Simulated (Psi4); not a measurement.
**Run report: C3H10Si (charge +1), single-point calculation**

The run: single-point calculation of C3H10Si, charge +1, multiplicity 2. Method and program: TPSS/cc-pVDZ, UKS (Psi4 1.11).

The run did not end well. The geometry is that of the parent species in another charge or spin state. The geometry comes from this level: PBE0-D4/def2-TZVP.

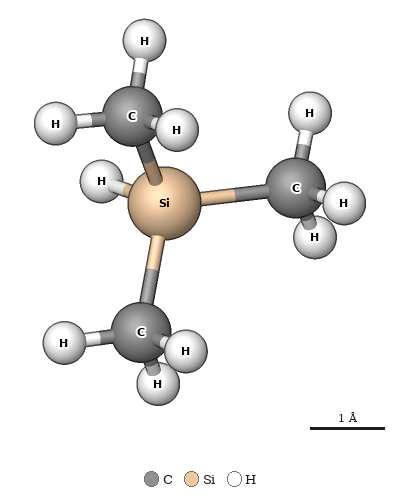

Figure 1. The input geometry (ball-and-stick view, seen at a tilt).

Input file (job.in)
```
memory 1600 MB

molecule {
  1 2
  C     -0.956800     1.082600    -1.038400
  Si    -0.338800    -0.014600     0.348900
  C      1.239400     0.684100     1.077800
  C     -0.051300    -1.756700    -0.277600
  H     -1.888100     0.697200    -1.460900
  H     -1.145900     2.098700    -0.683100
  H     -0.221600     1.141300    -1.845900
  H     -1.379500    -0.059300     1.420400
  H      2.029000     0.733500     0.322800
  H      1.601800     0.063500     1.901200
  H      1.081800     1.694100     1.464300
  H     -0.968800    -2.184000    -0.689800
  H      0.706900    -1.767300    -1.065700
  H      0.291900    -2.413100     0.526000
  units angstrom
  symmetry c1
  no_reorient
  no_com
}

set globals {
  reference            uks
  puream               true
  e_convergence        1e-09
  d_convergence        1e-08
  scf_type             pk
  dft_radial_points    99
  dft_spherical_points 590
  maxiter              200
}

result, w = energy("tpss/cc-pVDZ", return_wfn=True)
oeprop(w, "LOWDIN_CHARGES", "WIBERG_LOWDIN_INDICES", "MULLIKEN_CHARGES", title="TPSS")
```

Command:
```bash
psi4 -i job.in -o job.out -n 1
```

Log
```
Psi4 1.11 release

   => Loading Basis Set <=

    Name: CC-PVDZ
    Role: ORBITAL
    Keyword: BASIS

         ---------------------------------------------------------
                                   SCF
                              UKS Reference
                        1 Threads,   1525 MiB Core
         ---------------------------------------------------------

  ==> Geometry <==

    Molecular point group: c1
    Full point group: C1

    Geometry (in Angstrom), charge = 1, multiplicity = 2:

       Center              X                  Y                   Z               Mass
    ------------   -----------------  -----------------  -----------------  -----------------
         C           -0.956800000000     1.082600000000    -1.038400000000    12.000000000000
         SI          -0.338800000000    -0.014600000000     0.348900000000    27.976926534650
         C            1.239400000000     0.684100000000     1.077800000000    12.000000000000
         C           -0.051300000000    -1.756700000000    -0.277600000000    12.000000000000
         H           -1.888100000000     0.697200000000    -1.460900000000     1.007825032230
         H           -1.145900000000     2.098700000000    -0.683100000000     1.007825032230
         H           -0.221600000000     1.141300000000    -1.845900000000     1.007825032230
         H           -1.379500000000    -0.059300000000     1.420400000000     1.007825032230
         H            2.029000000000     0.733500000000     0.322800000000     1.007825032230
         H            1.601800000000     0.063500000000     1.901200000000     1.007825032230
         H            1.081800000000     1.694100000000     1.464300000000     1.007825032230
         H           -0.968800000000    -2.184000000000    -0.689800000000     1.007825032230
         H            0.706900000000    -1.767300000000    -1.065700000000     1.007825032230
         H            0.291900000000    -2.413100000000     0.526000000000     1.007825032230

  Running in c1 symmetry.

  Rotational constants: A =      0.17551  B =      0.17551  C =      0.10499 [cm^-1]
  Rotational constants: A =   5261.78757  B =   5261.77080  C =   3147.46440 [MHz]
  Nuclear repulsion =  175.332631854346999

  Charge       = 1
  Multiplicity = 2
  Electrons    = 41
  Nalpha       = 21
  Nbeta        = 20

  ==> Algorithm <==

  SCF Algorithm Type is PK.
  DIIS enabled.
  MOM disabled.
  Fractional occupation disabled.
  Guess Type is SAD.
  Energy threshold   = 1.00e-09
  Density threshold  = 1.00e-08
  Integral threshold = 1.00e-12

  ==> Primary Basis <==

  Basis Set: CC-PVDZ
    Blend: CC-PVDZ
    Number of shells: 56
    Number of basis functions: 110
    Number of Cartesian functions: 114
    Spherical Harmonics?: true
    Max angular momentum: 2

  ==> DFT Potential <==

   => LibXC <=

    Version 7.1.2

   => Composite Functional: TPSS <=

    TPSS Meta-GGA XC Functional

    Deriv               =              1
    GGA                 =           TRUE
    Meta                =           TRUE

    Exchange Hybrid     =          FALSE
    MP2 Hybrid          =          FALSE

   => Exchange Functionals <=

    1.0000   XC_MGGA_X_TPSS

   => Correlation Functionals <=

    1.0000   XC_MGGA_C_TPSS

   => LibXC Density Thresholds  <==

    XC_MGGA_C_TPSS:  1.00E-15
    XC_MGGA_X_TPSS:  1.00E-15

   => Molecular Quadrature <=

    Radial Scheme          =       TREUTLER
    Pruning Scheme         =           NONE
    Nuclear Scheme         =       TREUTLER

    Blocking Scheme        =         OCTREE
    BS radius alpha        =              1
    Pruning alpha          =              1
    Radial Points          =             99
    Spherical Points       =            590
    Total Points           =         767290
    Total Blocks           =           5341
    Max Points             =            256
    Max Functions          =            110
    Weights Tolerance      =       1.00E-15

  ==> Integral Setup <==

  Using in-core PK algorithm.
   Calculation information:
      Number of atoms:                  14
      Number of AO shells:              56
      Number of primitives:            166
      Number of atomic orbitals:       114
      Number of basis functions:       110

      Integral cutoff                 1.00e-12
      Number of threads:                 1

  Performing in-core PK
  Using 37277130 doubles for integral storage.
  We computed 1242298 shell quartets total.
  Whereas there are 1274406 unique shell quartets.

  ==> DiskJK: Disk-Based J/K Matrices <==

    J tasked:                  Yes
    K tasked:                   No
    wK tasked:                  No
    Memory [MiB]:             1117
    Schwarz Cutoff:          1E-12

  Cached 0.5% of DFT collocation blocks in 0.029 [GiB].

  Minimum eigenvalue in the overlap matrix is 4.2435669283E-03.
  Reciprocal condition number of the overlap matrix is 7.7556368135E-04.
    Using symmetric orthogonalization.

  ==> Pre-Iterations <==

  SCF Guess: Superposition of Atomic Densities via on-the-fly atomic UHF (no occupation information).

   -------------------------
    Irrep   Nso     Nmo
   -------------------------
     A        110     110
   -------------------------
    Total     110     110
   -------------------------

  ==> Iterations <==

                        Total Energy        Delta E     RMS |[F,P]|

   @UKS iter SAD:  -409.15178683857079   -4.09152e+02   0.00000e+00
   @UKS iter   1:  -408.85616176312203    2.95625e-01   1.00584e-02 ADIIS/DIIS
   @UKS iter   2:  -408.04460036495379    8.11561e-01   1.35291e-02 ADIIS/DIIS
   @UKS iter   3:  -409.48441824565765   -1.43982e+00   1.64605e-03 ADIIS/DIIS
   @UKS iter   4:  -409.45716390259588    2.72543e-02   2.70636e-03 ADIIS/DIIS
   @UKS iter   5:  -409.48489765366583   -2.77338e-02   2.03597e-03 ADIIS/DIIS
   @UKS iter   6:  -409.50687213693101   -2.19745e-02   1.39260e-03 ADIIS/DIIS
   @UKS iter   7:  -409.49882412820625    8.04801e-03   1.68112e-03 ADIIS/DIIS
   @UKS iter   8:  -409.49706309643130    1.76103e-03   1.68942e-03 ADIIS/DIIS
   @UKS iter   9:  -409.50063968587142   -3.57659e-03   1.58135e-03 ADIIS/DIIS
[... 27 lines of further cycles ...]
   @UKS iter  37:  -409.52883270275845   -3.16824e-04   6.24034e-05 DIIS
   @UKS iter  38:  -409.52885714360571   -2.44408e-05   3.25680e-05 DIIS
   @UKS iter  39:  -409.52886368193998   -6.53833e-06   2.42762e-05 DIIS
   @UKS iter  40:  -409.52886648728639   -2.80535e-06   1.78991e-05 DIIS
   @UKS iter  41:  -409.52886972329259   -3.23601e-06   4.86284e-06 DIIS
   @UKS iter  42:  -409.52886996960103   -2.46308e-07   1.16660e-06 DIIS
   @UKS iter  43:  -409.52886998380393   -1.42029e-08   4.10845e-07 DIIS
   @UKS iter  44:  -409.52886998557091   -1.76698e-09   8.38847e-08 DIIS
   @UKS iter  45:  -409.52886998559552   -2.46132e-11   7.11427e-08 DIIS
   @UKS iter  46:  -409.52886998559558   -5.68434e-14   7.05075e-08 DIIS
```

Outcome

- outcome: stopped at the time limit
- hardware: 1 thread of Intel Xeon (Granite Rapids), 16 GiB of memory available, shared host
- wall time: 5.5 min
- peak memory: 0.69 GiB

What went wrong

The run was cut off by its time limit, so the output is incomplete.
